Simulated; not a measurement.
# SrI2 (135 atoms) in the fluid state

Wanted: pair distributions and atomic motion in SrI2 (135 atoms) at high temperature.

Calculated with an electronic-structure code; Kohn-Sham DFT, PBE+D3(BJ), PAW (set soft_2, large core), plane waves.

## Step 1: The structure

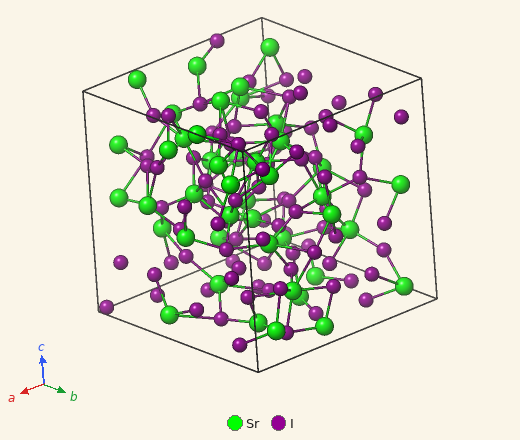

The starting structure, seen from a free direction (strontium green, iodine purple). Bonds to atoms that aren't drawn are left out. Some periodic images of atoms are drawn too.

The cell holds 135 atoms: 45 Sr and 90 I. Its edges and angles: a = 18.535 Å, b = 18.535 Å, c = 18.535 Å, α = 90.0°, β = 90.0°, γ = 90.0°. 135 atoms (45 Sr, 90 I) packed at random in a cube at 4.01 g/cm³ and pushed apart as soft spheres, cations and anions kept from their own kind; a start for melting by ab initio MD, not an equilibrated structure. The density is the measured one of the melt at 900 K (4.0065 g/cm³).

Limits known from the start: Sampling is at Γ alone, for a cell whose shortest periodic width is 19 Å. The levels lack spin–orbit coupling, which is large for the heavy elements here.

## Step 2: Single point at the start

A single point comes first, to see the forces before anything moves.

input.yaml reads:

```yaml
crystal:
  lattice:
    - [18.5353, 0.0, 0.0]
    - [0.0, 18.5353, 0.0]
    - [0.0, 0.0, 18.5353]
  atoms:
    - { symbol: Sr, position: [0.47023, 0.16534, 0.55211] }
    - { symbol: Sr, position: [0.95119, 0.30696, 0.54931] }
    - { symbol: Sr, position: [0.56683, 0.93427, 0.0463] }
    - { symbol: Sr, position: [0.28904, 0.38791, 0.72192] }
    [... 125 atom lines left out ...]
    - { symbol: I, position: [0.41153, 0.26072, 0.71544] }
    - { symbol: I, position: [0.50082, 0.54628, 0.89119] }
    - { symbol: I, position: [0.28866, 0.48418, 0.87014] }
    - { symbol: I, position: [0.10218, 0.2193, 0.57571] }
    - { symbol: I, position: [0.61578, 0.22561, 0.63188] }
    - { symbol: I, position: [0.95757, 0.84302, 0.06674] }
kpoints:
  mp_grid: { grid: [1, 1, 1] }
hamiltonian:
  xc: pbe
  pseudopotentials: { kind: paw, core: large }
  dispersion: d3bj
scf:
  occupations: { method: fermi_dirac, width: 0.116 }
output:
  forces: true
```

On the command line:

```sh
> dft run input.yaml --threads 32 --pin off --max-ram 143360MiB --backend cuda --events-out ev --progress --plain --runs-dir out
```

It took 4.1 s on 1 × NVIDIA GB200 with 32 threads of Arm Neoverse V2, shared host; peak memory 1.8 GiB.

That memory is the host's; the program planned up to 13.5 GiB on the GPU. Forces of this run were stored rounded, and per-atom blocks of the log weren't kept.

The program notes that potentials were chosen by core size.

The run gave:

```yaml
free_energy: -624785.2831 eV
free_energy_per_atom: -4628.0391 eV/atom
scf_cycles: 22
r_m_s_force_component: 0.4298 eV/Å
longest_force: 1.711 eV/Å
fermi_energy: 3.863 eV
```

The r.m.s. force component of 0.43 eV/Å sets the starting point.

Length of the force by element:

```csv
element,coordination,atoms,mean length of the force (eV/Å),spread,least,most
I,all,90,0.546,0.239,0.158,1.32
Sr,all,45,0.916,0.337,0.446,1.71
```

## Step 3: Melting at 1350 K

The random start is held at a high temperature, to make it forget its packing.

Changes to input.yaml since step 2:

```diff
@@ -17 +17,8 @@
   forces: true
+md:
+  timestep: 3
+  n_steps: 210
+  ensemble: nvt_langevin
+  temperature: 1350
+  initial_velocities: maxwell_boltzmann
+  seed: 2725
```

It took 4 min on 1 × NVIDIA GB200 with 32 threads; peak memory 2 GiB.

That memory is the host's.

The program notes that it switched symmetry off.

Rows from the run:

```
time (fs)  T (K)  potential (meV/atom)
      0.0   1340                   0.0
     45.0   1395                   3.2
     90.0   1599                 -12.3
    126.0   1527                 -34.3
    162.0   1620                 -62.7
    207.0   1568                 -65.5
    252.0   1574                 -80.6
    297.0   1549                -105.0
    333.0   1422                -116.3
    378.0   1423                -116.0
    423.0   1431                -142.4
    468.0   1322                -153.8
    504.0   1301                -158.0
    540.0   1445                -163.7
    585.0   1443                -159.2
    630.0   1573                -177.1
```

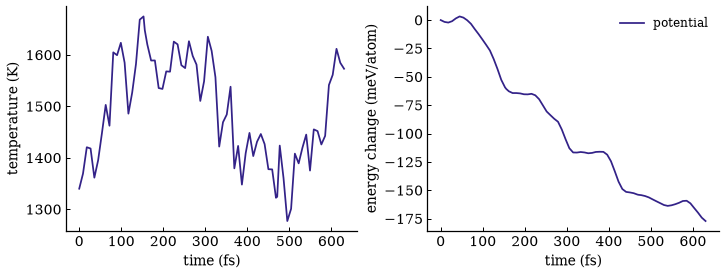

Temperature and energies against time.

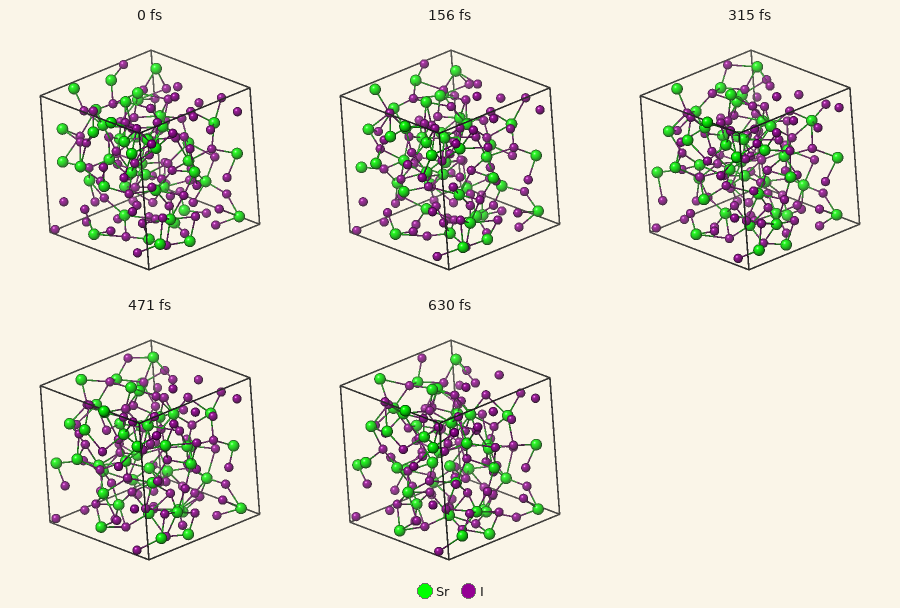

5 frames of the run. Bonds to atoms that aren't drawn are left out.

Mean square displacement from the first frame to the last: Sr 2.0 Å², I 1.3 Å².

Mean square displacement against time lag:

```
time lag (fs)  I (Å²)  Sr (Å²)
            3  2.5e-4   4.0e-4
           42  0.0427   0.0674
           66  0.0950    0.148
          105   0.201    0.299
          144   0.313    0.445
          171   0.388    0.537
          210   0.486    0.660
          249   0.574    0.779
          276   0.630    0.863
          315   0.709    0.995
```

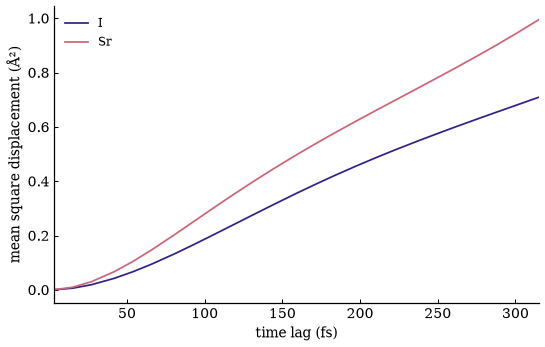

Mean square displacement against time lag.

Over the second half of 630 fs the temperature averages 1437 K with swings of 79 K r.m.s. From first frame to last Sr has the largest mean square displacement, 2.0 Å² at the end; the farthest move is 2.85 Å. By the end of the lags followed (0.32 ps), the least mobile element has a mean square displacement of 0.71 Å², too little over such short lags to show that the memory of the start is lost. The run spans 0.63 ps, too short for its means to be equilibrium values.

## Step 4: Brought to 900 K

A Langevin thermostat brings the cell to the temperature of interest.

input.yaml reads:

```yaml
crystal:
  lattice:
    - [18.5353, 0.0, 0.0]
    - [0.0, 18.5353, 0.0]
    - [0.0, 0.0, 18.5353]
  atoms:
    - { symbol: Sr, position: [0.46539, 0.12892, 0.5654] }
    - { symbol: Sr, position: [0.03953, 0.25373, 0.51985] }
    - { symbol: Sr, position: [0.53694, 0.89263, 0.00506] }
    - { symbol: Sr, position: [0.27102, 0.33474, 0.6432] }
    [... 125 atom lines left out ...]
    - { symbol: I, position: [0.41724, 0.24703, 0.71421] }
    - { symbol: I, position: [0.45276, 0.53349, 0.89508] }
    - { symbol: I, position: [0.31197, 0.42995, 0.77676] }
    - { symbol: I, position: [0.15262, 0.20706, 0.63805] }
    - { symbol: I, position: [0.60501, 0.20769, 0.61574] }
    - { symbol: I, position: [0.9892, 0.88831, 0.02668] }
kpoints:
  mp_grid: { grid: [1, 1, 1] }
hamiltonian:
  xc: pbe
  pseudopotentials: { kind: paw, core: large }
  dispersion: d3bj
scf:
  occupations: { method: fermi_dirac, width: 0.078 }
output:
  forces: true
md:
  timestep: 3
  n_steps: 200
  ensemble: nvt_langevin
  temperature: 900
  initial_velocities: maxwell_boltzmann
  seed: 4370
```

The job ended after 3 min (1 × NVIDIA GB200 with 32 threads; peak memory 1.9 GiB; 12 min of CPU time).

That memory is the host's.

The trajectory, sampled:

```
time (fs)  T (K)  potential (meV/atom)
      0.0    893                   0.0
     45.0    919                 -20.5
     81.0   1011                 -34.8
    126.0    987                 -44.5
    153.0    858                 -45.1
    198.0    915                 -49.4
    243.0    907                 -57.2
    279.0    860                 -53.3
    315.0    843                 -48.0
    351.0    763                 -44.3
    396.0    869                 -50.7
    441.0   1004                 -62.4
    477.0    982                 -61.1
    522.0   1013                 -67.7
    558.0    899                 -60.7
    600.0    871                 -51.1
```

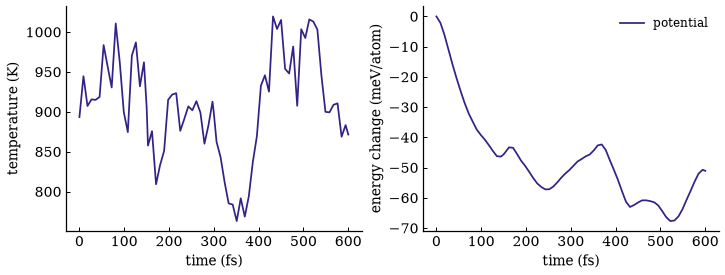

Temperature and energies against time.

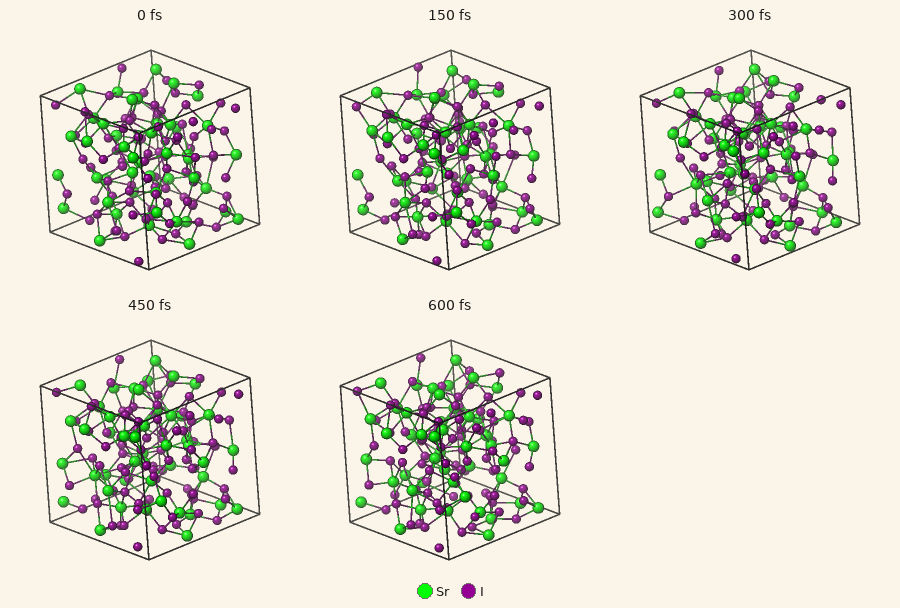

5 frames of the run. Bonds to atoms that aren't drawn are left out.

Mean square displacement from the first frame to the last: Sr 0.89 Å², I 0.63 Å².

The mean square displacement by time lag:

```
time lag (fs)  I (Å²)  Sr (Å²)
            3  1.6e-4   2.3e-4
           39  0.0230   0.0340
           63  0.0539   0.0780
          102   0.116    0.160
          138   0.174    0.232
          162   0.209    0.275
          201   0.259    0.342
          237   0.298    0.400
          261   0.323    0.436
          300   0.362    0.494
```

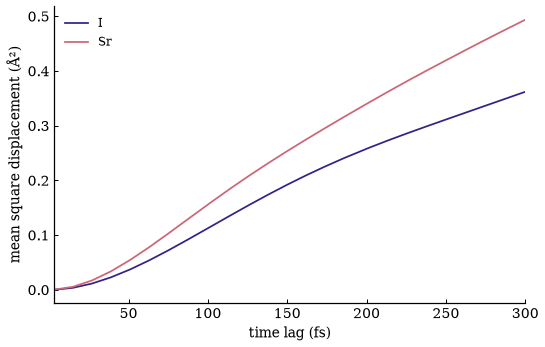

Mean square displacement against time lag.

Over the second half of 600 fs the temperature averages 904 K with swings of 80 K r.m.s. From first frame to last Sr has the largest mean square displacement, 0.89 Å² at the end; the farthest move is 1.84 Å. The run spans 0.60 ps, too short for its means to be equilibrium values.

## Step 5: Liquid at 900 K

The hot cell is sampled with a Nosé–Hoover thermostat, which disturbs diffusion little, and with stress on.

input.yaml reads:

```yaml
crystal:
  lattice:
    - [18.5353, 0.0, 0.0]
    - [0.0, 18.5353, 0.0]
    - [0.0, 0.0, 18.5353]
  atoms:
    - { symbol: Sr, position: [0.5079, 0.11652, 0.50831] }
    - { symbol: Sr, position: [0.02133, 0.25852, 0.50465] }
    - { symbol: Sr, position: [0.54302, 0.89067, 0.99867] }
    - { symbol: Sr, position: [0.28164, 0.3168, 0.68477] }
    [... 125 atom lines left out ...]
    - { symbol: I, position: [0.42618, 0.24031, 0.7157] }
    - { symbol: I, position: [0.48133, 0.56833, 0.83709] }
    - { symbol: I, position: [0.34052, 0.43913, 0.81883] }
    - { symbol: I, position: [0.13964, 0.20498, 0.6076] }
    - { symbol: I, position: [0.63472, 0.20801, 0.59724] }
    - { symbol: I, position: [0.98053, 0.88398, 0.04823] }
kpoints:
  mp_grid: { grid: [1, 1, 1] }
hamiltonian:
  xc: pbe
  pseudopotentials: { kind: paw, core: large }
  dispersion: d3bj
scf:
  occupations: { method: fermi_dirac, width: 0.078 }
output:
  forces: true
  stress: true
md:
  timestep: 3
  n_steps: 1020
  ensemble: nvt_nose_hoover
  temperature: 900
  initial_velocities: maxwell_boltzmann
  seed: 4760
```

The job ended after 15 min (1 × NVIDIA GB200 with 32 threads; peak memory 1.8 GiB; 68 min of CPU time).

That memory is the host's.

The program notes that the SCF threshold is loose for the stress.

The trajectory, sampled:

| time (fs) | T (K) | potential (meV/atom) | conserved (meV/atom) |
| --- | --- | --- | --- |
| 0.0 | 900 | 0.0 | 0.00 |
| 198.0 | 940 | -21.6 | -0.01 |
| 396.0 | 923 | -36.5 | -0.01 |
| 627.0 | 754 | -37.4 | -0.02 |
| 825.0 | 901 | -34.2 | 0.00 |
| 1023.0 | 834 | -24.6 | -0.01 |
| 1221.0 | 1070 | -29.8 | -0.01 |
| 1419.0 | 886 | -27.2 | -0.01 |
| 1620.0 | 748 | -22.9 | -0.01 |
| 1815.0 | 1047 | -45.8 | -0.02 |
| 2046.0 | 942 | -39.4 | -0.02 |
| 2244.0 | 928 | -35.8 | -0.01 |
| 2442.0 | 854 | -35.1 | -0.01 |
| 2673.0 | 765 | -37.5 | -0.01 |
| 2871.0 | 987 | -44.2 | -0.02 |
| 3060.0 | 889 | -33.7 | -0.01 |

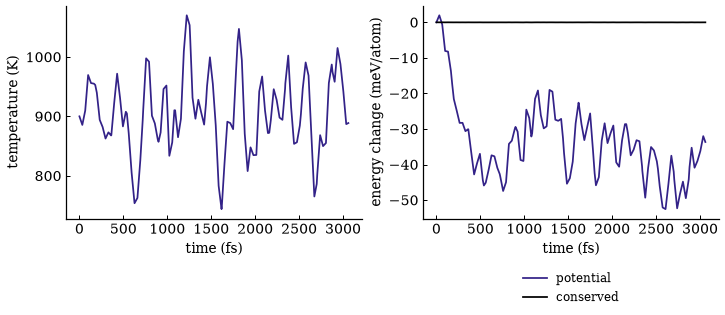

Temperature and energies against time.

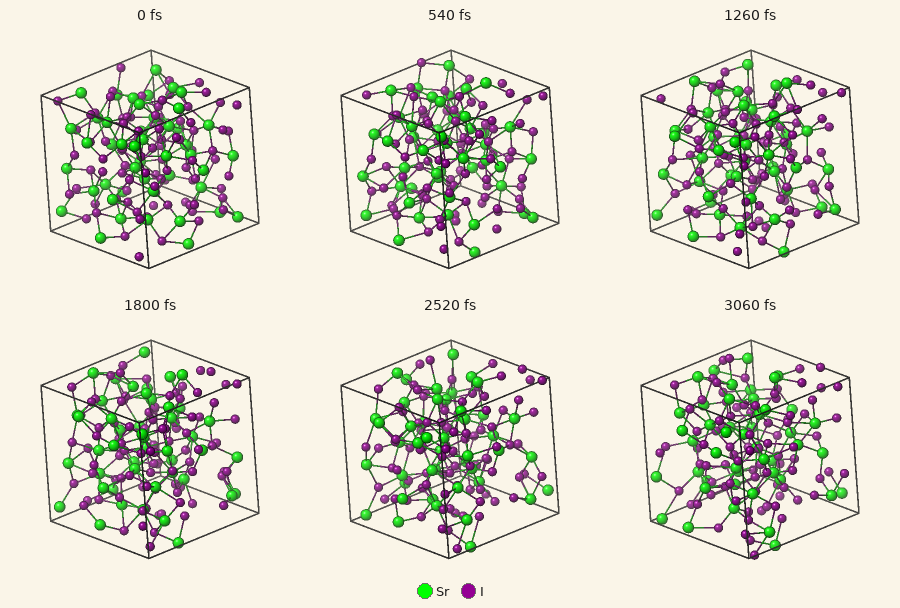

6 frames of the run. Bonds to atoms that aren't drawn are left out.

Mean square displacement from the first frame to the last: Sr 5.1 Å², I 5.4 Å².

Mean square displacement against time lag:

```
time lag (fs)  I (Å²)  Sr (Å²)
            3  1.6e-4   2.3e-4
           66  0.0729   0.0981
          192   0.434    0.434
          255   0.615    0.559
          384   0.923    0.844
          447    1.05    0.971
          510    1.16     1.08
          639    1.37     1.26
          702    1.45     1.34
          828    1.62     1.50
          891    1.70     1.57
         1020    1.87     1.74
         1083    1.96     1.82
         1146    2.05     1.90
         1275    2.22     2.06
         1338    2.31     2.14
         1464    2.46     2.25
         1530    2.55     2.31
```

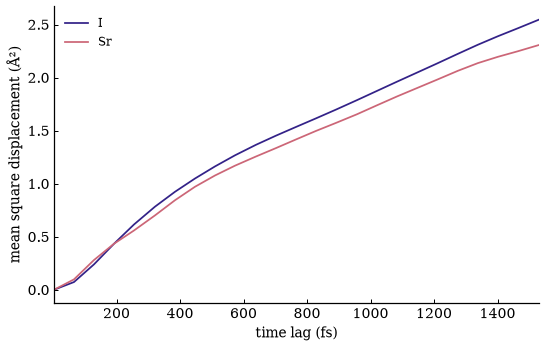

Mean square displacement, plotted against time lag.

The vibrational density of states has structure finer than the step of the table below, so its rows give means over 100 cm⁻¹, whole bins alone (the curve runs from 0 to 1497 cm⁻¹). Peaks (cm⁻¹: height): I 40.8: 8.61; Sr 34.0: 2.53, 108.9: 2.68.

From 817 steps of 3.0 fs, resolution about 14 cm-1. Table of vibrational density of states by wavenumber; means over each step; values in 1e-3 per cm⁻¹:

| wavenumber (cm⁻¹) | I | Sr |
| --- | --- | --- |
| 100 | 3.36 | 2.11 |
| 200 | 0.142 | 0.250 |
| 300 | 0.00815 | 0.0113 |
| 400 | 5.0e-4 | 6.6e-4 |
| 500 | 3.7e-5 | 5.7e-5 |

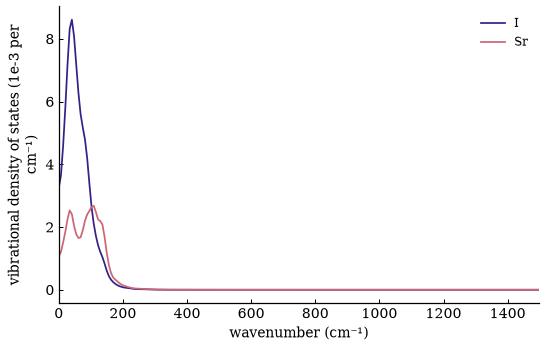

Vibrational density of states against wavenumber.

Over the second half of 3060 fs the temperature averages 902 K with swings of 68 K r.m.s. The conserved energy stays within 0.03 meV/atom. From first frame to last I has the largest mean square displacement, 5.4 Å² at the end; the farthest move is 5.69 Å. By the end of the lags followed (1.53 ps), the least mobile element has a mean square displacement of 2.3 Å². The slope of the later half of the mean square displacement gives diffusion coefficients of about 2.2e-5 cm²/s (I); over so short a run these are rough. The vibrational density of states (I) has its highest peak at 40.8 cm⁻¹. The run spans 3.06 ps, short against slow rearrangements.

## Step 6: Local order late in the run

The g(r) is a mean over the second half; what follows it is taken at the last frame.

Density 4.01 g/cm³, 47.17 Å³ an atom.

Mean of 14 frames. Pair distribution functions g(r), in bins of 0.2 Å:

| r (Å) | total | I-I | I-Sr | Sr-Sr |
| --- | --- | --- | --- | --- |
| 2.80 | 0.05 | 0.00 | 0.11 | 0.00 |
| 3.00 | 0.86 | 0.00 | 1.94 | 0.00 |
| 3.20 | 1.97 | 0.01 | 4.42 | 0.00 |
| 3.40 | 1.80 | 0.08 | 3.98 | 0.00 |
| 3.60 | 1.27 | 0.48 | 2.39 | 0.00 |
| 3.80 | 1.15 | 1.19 | 1.38 | 0.02 |
| 4.00 | 1.20 | 1.90 | 0.78 | 0.08 |
| 4.20 | 1.23 | 2.18 | 0.54 | 0.26 |
| 4.40 | 1.19 | 2.09 | 0.39 | 0.74 |
| 4.60 | 1.13 | 1.82 | 0.44 | 1.11 |
| 4.80 | 1.03 | 1.46 | 0.46 | 1.60 |
| 5.00 | 0.89 | 1.12 | 0.44 | 1.81 |
| 5.20 | 0.89 | 0.96 | 0.54 | 1.96 |
| 5.40 | 0.82 | 0.79 | 0.56 | 1.98 |
| 5.60 | 0.75 | 0.65 | 0.66 | 1.52 |
| 5.80 | 0.80 | 0.73 | 0.74 | 1.30 |
| 6.00 | 0.86 | 0.75 | 0.89 | 1.17 |
| 6.20 | 0.99 | 0.89 | 1.03 | 1.28 |
| 6.40 | 1.01 | 1.00 | 0.99 | 1.12 |
| 6.60 | 1.06 | 0.94 | 1.20 | 0.98 |
| 6.80 | 1.06 | 0.89 | 1.27 | 0.91 |
| 7.00 | 1.07 | 0.89 | 1.35 | 0.67 |
| 7.20 | 1.10 | 0.88 | 1.42 | 0.71 |
| 7.40 | 1.06 | 0.91 | 1.31 | 0.68 |
| 7.60 | 1.06 | 0.98 | 1.23 | 0.71 |
| 7.80 | 1.02 | 1.00 | 1.11 | 0.71 |

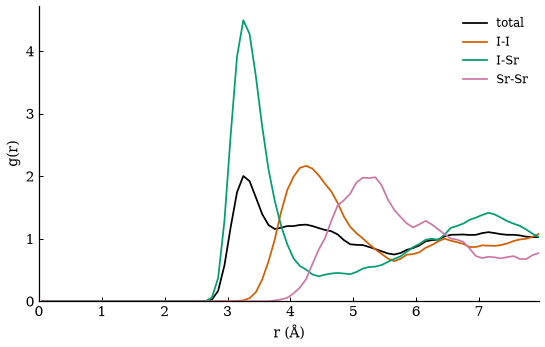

Pair distribution functions, lightly smoothed.

Bonds by pair of elements; cutoffs follow the first minimum of g(r), held within bounds set by covalent radii, and pairs that aren't listed don't count as bonded:

```csv
pair A-B,cutoff (Å),bonds,mean length (Å),spread (Å),shortest (Å),B about A,A about B
I-Sr,4.43,303,3.51,0.348,2.89,3.37,6.73
```

How many atoms have how many bonded neighbours:

```
element  mean  2   3   4  5  6   7  8
      I  3.37  9  44  32  5  0   0  0
     Sr  6.73  0   0   0  3  9  30  3
```

Bond angles, per cent of each kind in bins of 5°:

| angle (°) | I-Sr-I | Sr-I-Sr |
| --- | --- | --- |
| 50–55 | 0.2 | 0.0 |
| 55–60 | 1.0 | 0.0 |
| 60–65 | 5.0 | 0.0 |
| 65–70 | 7.4 | 1.3 |
| 70–75 | 9.2 | 1.3 |
| 75–80 | 9.7 | 6.0 |
| 80–85 | 9.0 | 7.6 |
| 85–90 | 6.4 | 9.9 |
| 90–95 | 5.2 | 11.7 |
| 95–100 | 5.0 | 8.6 |
| 100–105 | 3.6 | 7.0 |
| 105–110 | 2.8 | 10.7 |
| 110–115 | 2.5 | 5.7 |
| 115–120 | 2.1 | 5.0 |
| 120–125 | 3.6 | 1.6 |
| 125–130 | 3.5 | 2.6 |
| 130–135 | 5.5 | 3.1 |
| 135–140 | 3.3 | 2.9 |
| 140–145 | 3.5 | 4.4 |
| 145–150 | 3.0 | 3.7 |
| 150–155 | 3.0 | 2.1 |
| 155–160 | 1.9 | 1.6 |
| 160–165 | 1.8 | 1.0 |
| 165–170 | 0.8 | 0.5 |
| 170–175 | 0.8 | 1.3 |
| 175–180 | 0.1 | 0.3 |

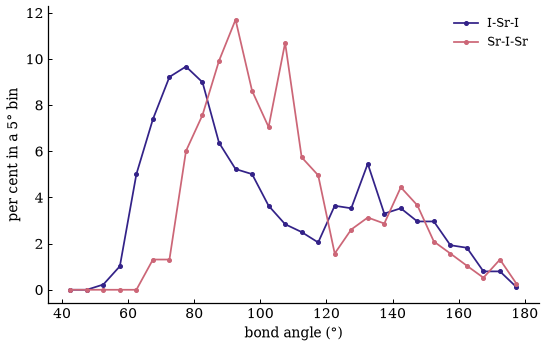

Distributions of the most common bond angles.

Bond angles (no mean is given where the spread exceeds 20°):

| angle | count | mean (°) | spread (°) |
| --- | --- | --- | --- |
| I-Sr-I | 879 | - | - |
| Sr-I-Sr | 383 | - | - |

Bond length by coordination (bonds to H left out):

| element | coordination | atoms | mean bond length (Å) |
| --- | --- | --- | --- |
| I | 2 | 9 | 3.24 |
| I | 3 | 44 | 3.44 |
| I | 4 | 32 | 3.57 |
| I | 5 | 5 | 3.73 |
| Sr | 5 | 3 | 3.46 |
| Sr | 6 | 9 | 3.48 |
| Sr | 7 | 30 | 3.51 |
| Sr | 8 | 3 | 3.57 |

For some of the pairs, g(r) has its first main peak near 4.2 Å (I-I) and 3.3 Å (I-Sr). By these cutoffs 49 % of I atoms have 3 and 67 % of Sr atoms have 7 bonded neighbours. Bonds at I atoms with 2 neighbours average 3.24 Å, against 3.73 Å at those with 5.

(Part 1 of 2 ends here.)

[Logs are printed without paths, hosts, clocks, repeated set-up lines and the standing remarks that a program may print on its own settings, such as how far it seeks lower states.]

[Hosts, paths, dates, database ids (printed as entryN), source tags and the programs' standing remarks are cut or masked in the printed files.]
